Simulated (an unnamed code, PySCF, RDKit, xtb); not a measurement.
**CdH2SO: which of the isomers drawn lies lowest?**

Which of a sample of isomers of CdH2SO is the most stable in the gas at 298.15 K, and what are its properties? The sample is small against all isomers, and the most stable one of this formula need not be in it. One structure proposed beforehand is put among the starts (marked given), to see whether the search confirms or beats it.

The funnel: GFN2-xTB relaxations, single points with a density functional, relaxations at PBE0-D4/def2-SVP, harmonic vibrations, and a last energy at a higher level. All values are calculated.

1 further run of the same task is left out (set aside as unsound or not needed).

### 1 Drawing up candidates

Isomers were drawn by moving bonds and hydrogen atoms under normal valences; this is a sample, not all of them. O–O, O–halogen and N–halogen bonds and N–N–N chains are not drawn. That gives 1 candidate.

| label | SMILES | spin |
| --- | --- | --- |
| c248 | [OH][Cd][SH] | singlet |

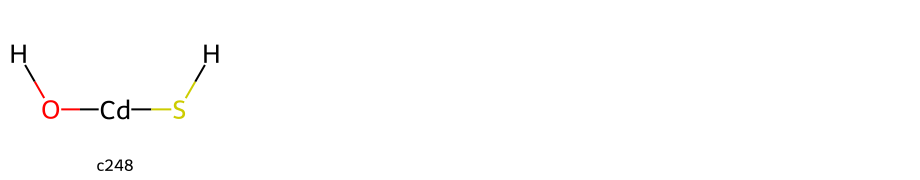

Structural formulas of the candidates.

Candidates are built by distance geometry, with a force field where one applies, in up to four conformers (letters a to d). 6 more come from a given structure, shaken or with two atoms exchanged.

### 2 Cheap relaxation of all starts

All 8 starts are relaxed the same way. One of them, c248a (given structure), in full:

start.xyz

```xyz
5
c248a
Cd    -1.062520     0.218490    -0.175400
O     -0.088010    -1.302590     0.561390
S      0.373040     1.975100    -0.816670
H     -0.584950    -2.080630     0.826480
H      1.362440     1.189630    -0.395800
```

On the command line:

```bash
$ xtb start.xyz --gfn 2 --opt
```

What it wrote (excerpt; [...] marks lines left out):

```text
* xtb version 6.7.1
[...]
          :  # basis functions                  20          :
[...]
          :  # electrons                        16          :
[...]
          :  Hamiltonian                  GFN2-xTB          :
[...]
          :  net charge                          0          :
          :  unpaired electrons                  0          :
[...]
   *** convergence criteria satisfied after 12 iterations ***
[...]
   *** GEOMETRY OPTIMIZATION CONVERGED AFTER 1 ITERATIONS ***
[...]
   *** convergence criteria satisfied after 3 iterations ***
[...]
         ::                     SUMMARY                     ::
         :::::::::::::::::::::::::::::::::::::::::::::::::::::
         :: total energy              -8.908995443249 Eh    ::
         :: gradient norm              0.000537284964 Eh/a0 ::
         :: HOMO-LUMO gap              2.651874169781 eV    ::
         ::.................................................::
         :: SCC energy                -8.940745462392 Eh    ::
         :: -> isotropic ES            0.092793559647 Eh    ::
         :: -> anisotropic ES         -0.000315103291 Eh    ::
         :: -> anisotropic XC          0.001278928463 Eh    ::
         :: -> dispersion             -0.002305120339 Eh    ::
         :: repulsion energy           0.031750019143 Eh    ::
         :: add. restraining           0.000000000000 Eh    ::
         :: total charge               0.000000000000 e     ::
         :::::::::::::::::::::::::::::::::::::::::::::::::::::
[...]
         8        2.0000           -0.3867672             -10.5245 (HOMO)
         9                         -0.2893126              -7.8726 (LUMO)
[...]
     #   Z          covCN         q      C6AA      α(0)
     1  48          1.590     0.415   191.797    26.583
     2   8          1.542    -0.591    25.029     6.749
     3  16          1.769    -0.313   154.631    20.931
     4   1          0.811     0.289     0.754     1.363
     5   1          0.925     0.200     1.101     1.641
[...]
     #   Z sym  total        # sym  WBO       # sym  WBO       # sym  WBO
 ---------------------------------------------------------------------------
     1  48      1.829 --     3      0.949     2      0.826
     2   8      2.017 --     4      0.896     1      0.826     3      0.294
     3  16      2.170 --     1      0.949     5      0.923     2      0.294
     4   1      0.916 --     2      0.896
     5   1      0.960 --     3      0.923
 ---------------------------------------------------------------------------
[...]
molecular dipole:
                 x           y           z       tot (Debye)
 q only:       -0.762      -0.231       0.021
   full:       -1.452      -0.724       0.173       4.147
molecular quadrupole (traceless):
[...]
          | TOTAL ENERGY               -8.908995443249 Eh   |
          | GRADIENT NORM               0.000537284964 Eh/α |
          | HOMO-LUMO GAP               2.651874169781 eV   |
           -------------------------------------------------
[...]
```

### 3 The minima found

8 of the 8 relaxations converged; 3 ended on a minimum already found. 5 distinct structures remain:

| label | start | SMILES after | spin | energy (kcal/mol) | note |
| --- | --- | --- | --- | --- | --- |
| c878 | altered | [OH][Cd][SH] | singlet | 0.0 |  |
| c248b | drawn | [OH][Cd][SH] | singlet | 1.3 |  |
| c392 | altered | [OH][Cd][SH] | singlet | 3.7 |  |
| c728 | altered | [OH][Cd].[SH] ‡ | triplet | 58.7 | loosely bound |
| c417 | altered | [CdH].[O][SH] ‡ | triplet | 63.6 | loosely bound |

‡ marks the bonded skeleton alone, with all bonds drawn single: no Lewis structure was assigned that passes a check against the bond lengths.

GFN2-xTB has no spin polarisation, so it can't rank spin states and is rough for open shells.

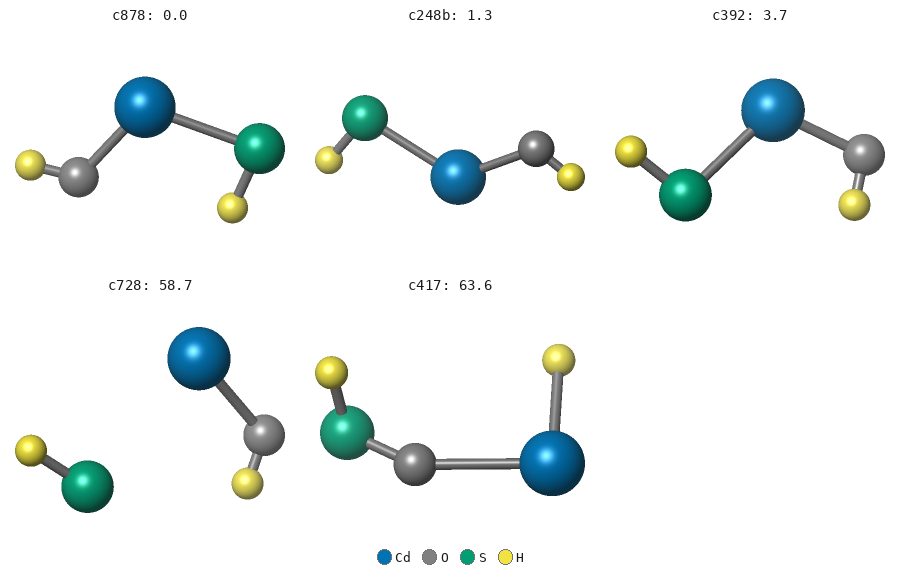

The 5 lowest minima that did not fall apart, with their GFN2-xTB energies in kcal/mol.

### 4 Screening with a density functional

A choice of the minima (the low ones first, few conformers of a pattern, up to a cap) and the lowest that fell apart get a single point at r2SCAN-D4/def2-SVP on the tight-binding geometry, and one at HF/STO-3G for comparison. The lowest singlets are also tried as triplets at the same geometry (label ending in t). Within 30 kcal/mol but not screened, among others: c392. The first, c878:

input.yaml

```yaml
crystal:
  periodic: [false, false, false]
  atoms:
    - symbol: Cd
      position_ang: [-1.058453, 0.523458, -0.294121]
    - symbol: O
      position_ang: [-0.124519, -1.041913, 0.400901]
    - symbol: S
      position_ang: [0.372706, 2.381060, -0.555624]
    - symbol: H
      position_ang: [-0.625342, -1.848553, 0.542718]
    - symbol: H
      position_ang: [1.333959, 1.581780, -0.096817]
basis:
  gaussian: {orbitals: def2-SVP}
hamiltonian: {xc: r2scan, dispersion: d4}
scf: {lower_state_search: "off"}
output: {orbitals: {seedname: orbitals}}
```

On the command line:

```bash
$ dft run input.yaml --threads 2 --pin off --max-ram 5220MiB --events-out events.jsonl --progress --plain --runs-dir runs
```

What it wrote (excerpt; [...] marks lines left out):

```text
Warning: RAYON_NUM_THREADS=2 ignored (pool sized by the plan → 2); use --threads N
Functional definition: r2SCAN
  name "r2SCAN"
[...]
772 factors; their error is unknown
[...]
mean field -17473.75611227 eV, -642.1486929885 hartree, gradient 9.6e-6 eV, S^2 0.000000; 0 other end points of the search recorded, 0 dependent functions left out
reference -17473.75612405 eV, -642.1486934217 hartree; 23, 23 occupied and 50, 50 virtual orbitals, 772 factors
Total energy: -17473.77706411 eV, -642.1494629544 hartree
Checks for a lower state left out: stability, starts, cluster_reference, orbital_swaps, neighbouring_geometries, increment
```

Run time: 2 s. Hardware: 2 threads of Arm Neoverse V1, shared host.

Relative energies in kcal/mol, each column from its lowest structure that stays in one piece:

| label | SMILES | spin | GFN2-xTB | HF/STO-3G | r2SCAN-D4/def2-SVP |
| --- | --- | --- | --- | --- | --- |
| c248b | [OH][Cd][SH] | singlet | 1.3 | 0.0 | 0.0 |
| c878 | [OH][Cd][SH] | singlet | 0.0 | 10.4 | 7.0 |
| c728 | [OH][Cd].[SH] ‡ | triplet | 58.7 | 88.9 | 54.3 |
| c248bt | [OH][Cd][SH] | triplet | – | – | 62.5 |
| c417 | [CdH].[O][SH] ‡ | triplet | 63.6 | 132.4 | 82.1 |

‡ marks the bonded skeleton alone, with all bonds drawn single: no Lewis structure was assigned that passes a check against the bond lengths.

### 5 Third filter: density-functional geometries

3 candidates are relaxed at PBE0-D4/def2-SVP (chosen among the lowest in one piece, with other spins of them). The first, c878:

input.yaml: that of step 4 with these lines changed.

```diff
@@ -15,4 +15,4 @@
   gaussian: {orbitals: def2-SVP}
-hamiltonian: {xc: r2scan, dispersion: d4}
+hamiltonian: {xc: pbe0, dispersion: d4}
 scf: {lower_state_search: "off"}
-output: {orbitals: {seedname: orbitals}}
+relax: {f_tol: 0.003}
```

On the command line:

```bash
$ dft run input.yaml --threads 2 --pin off --max-ram 5220MiB --events-out events.jsonl --progress --plain --runs-dir runs
```

What it wrote (excerpt; [...] marks lines left out):

```text
Warning: RAYON_NUM_THREADS=2 ignored (pool sized by the plan → 2); use --threads N
[...]
Functional definition: PBE0
  name "PBE0"
[...]
766 factors; integrals over basis functions are off by at most 2.6e-4 eV
[...]
mean field -17467.69754284 eV, -641.9260446688 hartree, gradient 2.0e-6 eV, S^2 0.000000; 0 other end points of the search recorded, 0 dependent functions left out
[...]
reference -17467.69757087 eV, -641.9260456988 hartree; 23, 23 occupied and 50, 50 virtual orbitals, 766 factors
relax step   1: F+E_penalty+E_count = -17467.77822374 eV  Δ(F+E_penalty+E_count) = +0.000e0 eV  max|allowed force component| = 1.127e0 eV/Å  Δτ_max = 0.0000 Å  (17 SCF iters, accepted)
[...]
relax step   4: F+E_penalty+E_count = -17468.40666114 eV  Δ(F+E_penalty+E_count) = -1.858e-1 eV  max|allowed force component| = 5.919e-1 eV/Å  Δτ_max = 0.2000 Å  (20 SCF iters, accepted)
[...]
relax step  12: F+E_penalty+E_count = -17468.71239475 eV  Δ(F+E_penalty+E_count) = -1.091e-4 eV  max|allowed force component| = 3.931e-2 eV/Å  Δτ_max = 0.0108 Å  (22 SCF iters, accepted)
[...]
relax step  13: F+E_penalty+E_count = -17468.71245046 eV  Δ(F+E_penalty+E_count) = -5.571e-5 eV  max|allowed force component| = 1.532e-3 eV/Å  Δτ_max = 0.0085 Å  (22 SCF iters, accepted)
Total energy: -17468.71247960 eV, -641.9633429066 hartree
Atom 0 at    -0.266866     0.334644     0.186714 Å, force     0.000580     0.001002    -0.001532 eV/Å
Atom 1 at    -0.640065    -1.491903     0.814955 Å, force     0.000108     0.001209     0.000943 eV/Å
Atom 2 at     0.175626     2.533330    -0.449325 Å, force     0.000512    -0.001517     0.000933 eV/Å
Atom 3 at    -0.864205    -2.079444     0.084221 Å, force    -0.000329    -0.001004    -0.000439 eV/Å
Atom 4 at     1.493862     2.299205    -0.639507 Å, force    -0.000870     0.000309     0.000095 eV/Å
Dipole moment:     0.115875    -0.161837    -0.280656 e Å
Checks for a lower state left out: stability, starts, cluster_reference, orbital_swaps, neighbouring_geometries, increment
```

It took 18 s on 2 threads of Arm Neoverse V1, shared host.

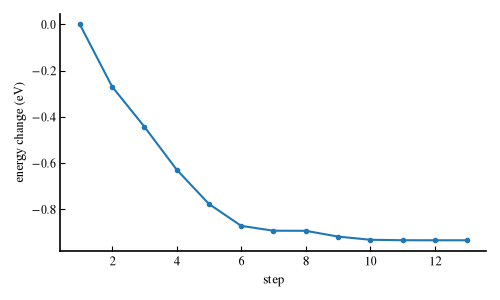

Energy along the run, all evaluated steps.

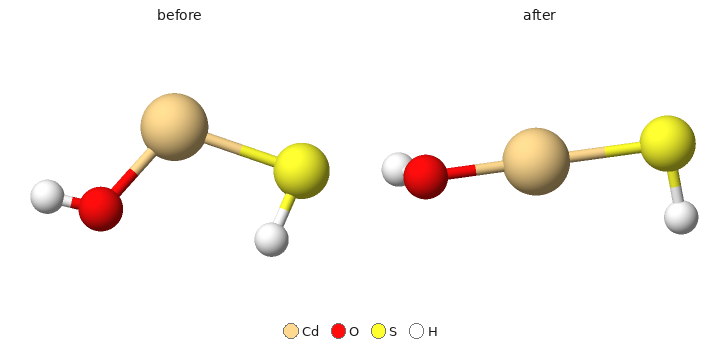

Before and after, at one scale.

After the run. Bond lengths: Cd1–O2 1.967 Å, Cd1–S3 2.331 Å, O2–H4 0.964 Å, S3–H5 1.352 Å. Angles: O2–Cd1–S3 177.2°, Cd1–O2–H4 111.6°, Cd1–S3–H5 93.4°.

### 6 After refinement

| label | spin | r2SCAN-D4/def2-SVP (kcal/mol) | PBE0-D4/def2-SVP, relaxed (kcal/mol) | time | note |
| --- | --- | --- | --- | --- | --- |
| c248b | singlet | 0.0 | 0.0 | 24 s | same minimum as c878 |
| c878 | singlet | 7.0 | 0.0 | 18 s |  |
| c728 | triplet | 54.3 | 55.1 | 48 s | rearranged to [OH][Cd][SH] |

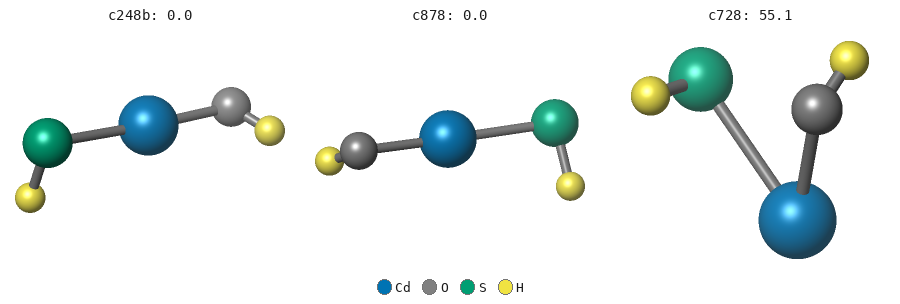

The relaxed structures, with energies at PBE0-D4/def2-SVP in kcal/mol.

### 7 Harmonic analysis of the finalists

The lowest few in one piece go on as finalists. Harmonic vibrations at PBE0-D4/def2-SVP test each finalist and give the zero-point energy and the thermal terms. The first, c878:

input.yaml

```yaml
crystal:
  periodic: [false, false, false]
  atoms:
    - {symbol: Cd, position_ang: [-0.266866, 0.334644, 0.186714]}
    - {symbol: O, position_ang: [-0.640065, -1.491903, 0.814955]}
    - {symbol: S, position_ang: [0.175626, 2.533330, -0.449325]}
    - {symbol: H, position_ang: [-0.864205, -2.079444, 0.084221]}
    - {symbol: H, position_ang: [1.493862, 2.299205, -0.639507]}
basis:
  gaussian: {orbitals: def2-SVP}
hamiltonian: {xc: {name: PBE0}, dispersion: d4}
scf: {lower_state_search: off}
phonons: {}
total_charge: 0
```

On the command line:

```bash
$ dft run input.yaml --threads 2 --pin off --max-ram 5220MiB --events-out events.jsonl --progress --plain --runs-dir runs
```

What it wrote (excerpt; [...] marks lines left out):

```text
Warning: RAYON_NUM_THREADS=2 ignored (pool sized by the plan → 2); use --threads N
[... 2 set-up lines as earlier in the session ...]
[...]
765 factors; integrals over basis functions are off by at most 2.7e-4 eV
[...]
mean field -17468.63921490 eV, -641.9606504787 hartree, gradient 4.0e-6 eV, S^2 0.000000; 0 other end points of the search recorded, 0 dependent functions left out
[...]
reference -17468.63924413 eV, -641.9606515528 hartree; 23, 23 occupied and 50, 50 virtual orbitals, 765 factors
[...]
765 factors; integrals over basis functions are off by at most 2.7e-4 eV
mean field -17468.63920258 eV, -641.9606500257 hartree, gradient 8.0e-7 eV, S^2 0.000000; 0 other end points of the search recorded, 0 dependent functions left out
[...]
reference -17468.63923180 eV, -641.9606510999 hartree; 23, 23 occupied and 50, 50 virtual orbitals, 765 factors
[...]
765 factors; integrals over basis functions are off by at most 2.7e-4 eV
[...]
mean field -17468.63921367 eV, -641.9606504334 hartree, gradient 2.9e-6 eV, S^2 0.000000; 0 other end points of the search recorded, 0 dependent functions left out
[...]
reference -17468.63924290 eV, -641.9606515075 hartree; 23, 23 occupied and 50, 50 virtual orbitals, 765 factors
Total energy: -17468.71248737 eV, -641.9633431924 hartree
Atom 0 at    -0.266866     0.334644     0.186714 Å, force     0.000696     0.001002    -0.001499 eV/Å
Atom 1 at    -0.640065    -1.491903     0.814955 Å, force     0.000038     0.001219     0.000923 eV/Å
Atom 2 at     0.175626     2.533330    -0.449325 Å, force     0.000449    -0.001534     0.000928 eV/Å
Atom 3 at    -0.864205    -2.079444     0.084221 Å, force    -0.000324    -0.000998    -0.000439 eV/Å
Atom 4 at     1.493862     2.299205    -0.639507 Å, force    -0.000860     0.000311     0.000087 eV/Å
Dipole moment:     0.115874    -0.161837    -0.280656 e Å
Vibrations: 112.41 115.06 180.94 352.54 614.14 655.43 777.42 2707.90 3888.93 cm⁻¹, zero-point energy 0.583022 eV
Checks for a lower state left out: stability, starts, cluster_reference, orbital_swaps, neighbouring_geometries, increment
```

It took 31 s on 2 threads of Arm Neoverse V1, shared host.

### 8 Thermal terms of the finalists

At 298.15 K and 1 atm, ideal gas, rigid rotor and harmonic oscillator:

| label | SMILES | spin | point group | lowest mode (cm⁻¹) | zero-point (kcal/mol) | G − E (kcal/mol) |
| --- | --- | --- | --- | --- | --- | --- |
| c878 | [OH][Cd][SH] | singlet | C1 | 112 | 13.4 | -5.4 |
| c728 | [OH][Cd][SH] | triplet | C1 | 174 | 13.1 | -6.7 |

Chiral structures get −RT ln 2 for their mirror image.

### 9 Last filter: a higher level

Single points at CCSD(T)/def2-TZVP on the refined geometries decide the order.

c878, CCSD(T)/def2-TZVP:

input.yaml

```yaml
crystal:
  periodic: [false, false, false]
  atoms:
    - symbol: Cd
      position_ang: [-0.266866, 0.334644, 0.186714]
    - symbol: O
      position_ang: [-0.640065, -1.491903, 0.814955]
    - symbol: S
      position_ang: [0.175626, 2.533330, -0.449325]
    - symbol: H
      position_ang: [-0.864205, -2.079444, 0.084221]
    - symbol: H
      position_ang: [1.493862, 2.299205, -0.639507]
basis:
  gaussian: {orbitals: def2-TZVP}
total_charge: 0
correlation: {method: ccsd_t, frozen_orbitals: {H: 0, O: 1, S: 5, Cd: 0}}
```

On the command line:

```bash
$ dft run input.yaml --threads 2 --pin off --max-ram 5220MiB --events-out events.jsonl --progress --plain --runs-dir runs
```

What it wrote (excerpt; [...] marks lines left out):

```text
Warning: RAYON_NUM_THREADS=2 ignored (pool sized by the plan → 2); use --threads N
Functional definition: HF
  name "HF"
[...]
895 factors; integrals over basis functions are off by at most 1.1e-3 eV
[...]
mean field -17428.80924560 eV, -640.4969261046 hartree, gradient 2.5e-6 eV, S^2 0.000000; 0 other end points of the search recorded, 0 dependent functions left out
6 core orbitals not correlated: weight in the atoms' cores, before any rotation towards them, 1.000 or more for the frozen orbitals, at most 0.000 for the correlated occupied ones
reference -17428.80924560 eV, -640.4969261046 hartree; 17, 17 occupied and 97, 97 virtual orbitals, 895 factors
second order -25.22681004 eV of doubles, -0.00000000 eV of singles
cycle   1  -24.35704477 eV  change    8.7e-1 eV  update   1.2e-1
[...]
cycle  12  -25.01657629 eV  change   -7.1e-6 eV  update   4.9e-6
perturbative correction -0.74720582 eV, -0.0274593074 hartree
Total energy: -17454.57302771 eV, -641.4437276338 hartree
```

It took 30 s on 2 threads of Arm Neoverse V1, shared host; peak memory 0.68 GiB.

### 10 c728 at CCSD(T)/def2-TZVP

input.yaml

```yaml
crystal:
  periodic: [false, false, false]
  atoms:
    - {symbol: Cd, position_ang: [-1.560763, 0.899564, 0.032926]}
    - {symbol: O, position_ang: [0.451198, 0.684795, -0.832956]}
    - {symbol: S, position_ang: [0.034910, -0.910093, 1.077733]}
    - {symbol: H, position_ang: [-0.089260, -1.741148, 0.021694]}
    - {symbol: H, position_ang: [1.163914, 1.066881, -0.299397]}
basis:
  gaussian: {orbitals: def2-TZVP}
magnetization: {spin_polarized: true, initial_magnetization: 2}
correlation: {method: ccsd_t, frozen_orbitals: {H: 0, O: 1, S: 5, Cd: 0}}
scf: {omitted_lower_state_checks: [cluster_reference]}
```

On the command line:

```bash
$ dft run input.yaml --threads 2 --pin off --max-ram 5220MiB --events-out events.jsonl --progress --plain --runs-dir runs
```

What it wrote (excerpt; [...] marks lines left out):

```text
Warning: RAYON_NUM_THREADS=2 ignored (pool sized by the plan → 2); use --threads N
[... 2 set-up lines as earlier in the session ...]
[...]
895 factors; integrals over basis functions are off by at most 1.2e-3 eV
[...]
mean field -17426.62858105 eV, -640.4167881605 hartree, gradient 6.0e-6 eV, S^2 2.046276; 5 other end points of the search recorded, 0 dependent functions left out
6 core orbitals not correlated: weight in the atoms' cores, before any rotation towards them, 1.000 or more for the frozen orbitals, at most 0.000 for the correlated occupied ones
reference -17426.62858105 eV, -640.4167881605 hartree; 18, 16 occupied and 96, 98 virtual orbitals, 895 factors
second order -24.16066560 eV of doubles, -0.00000000 eV of singles
cycle   1  -23.60793936 eV  change    5.5e-1 eV  update   1.3e-1
[...]
cycle  16  -24.44853113 eV  change   -1.2e-5 eV  update   4.0e-5
perturbative correction -0.74941987 eV, -0.0275406722 hartree
Total energy: -17451.82653205 eV, -641.3427957800 hartree
Checks for a lower state left out: cluster_reference
```

It took 2.3 min on 2 threads of Arm Neoverse V1, shared host; peak memory 1.7 GiB.

### 11 The ranking

Energies in kcal/mol from c878; G adds the thermal terms to the CCSD(T)/def2-TZVP energy.

| label | SMILES | spin | PBE0-D4/def2-SVP | HF/def2-TZVP | MP2/def2-TZVP | CCSD(T)/def2-TZVP | G | share at equilibrium | T1 |
| --- | --- | --- | --- | --- | --- | --- | --- | --- | --- |
| c878 | [OH][Cd][SH] | singlet | 0.0 | 0.0 | 0.0 | 0.0 | 0.0 | 100.0 % | 0.015 |
| c728 | [OH][Cd][SH] | triplet | 55.1 | 50.3 | 74.9 | 63.3 | 62.0 | < 0.1 % | 0.034 |

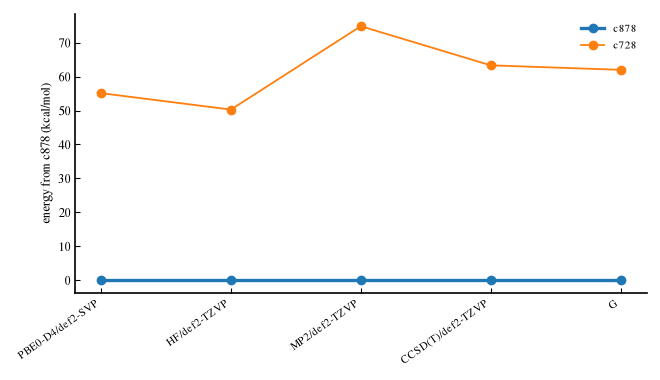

The finalists at each level, measured from c878.

Lowest found: c878, `[OH][Cd][SH]`, a singlet of point group C1. Bond lengths: Cd1–O2 1.967 Å, Cd1–S3 2.331 Å, O2–H4 0.964 Å, S3–H5 1.352 Å. Angles: O2–Cd1–S3 177.2°, Cd1–O2–H4 111.6°, Cd1–S3–H5 93.4°.

```xyz
5

Cd   -0.2669    0.3346    0.1867
O    -0.6401   -1.4919    0.8150
S     0.1756    2.5333   -0.4493
H    -0.8642   -2.0794    0.0842
H     1.4939    2.2992   -0.6395
```

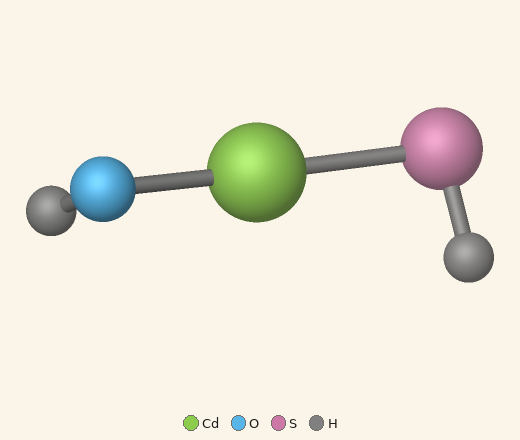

The lowest structure found, seen from a chosen angle (cadmium green, oxygen blue, sulfur pink, hydrogen grey).

(Continued in part 2 of 2.)
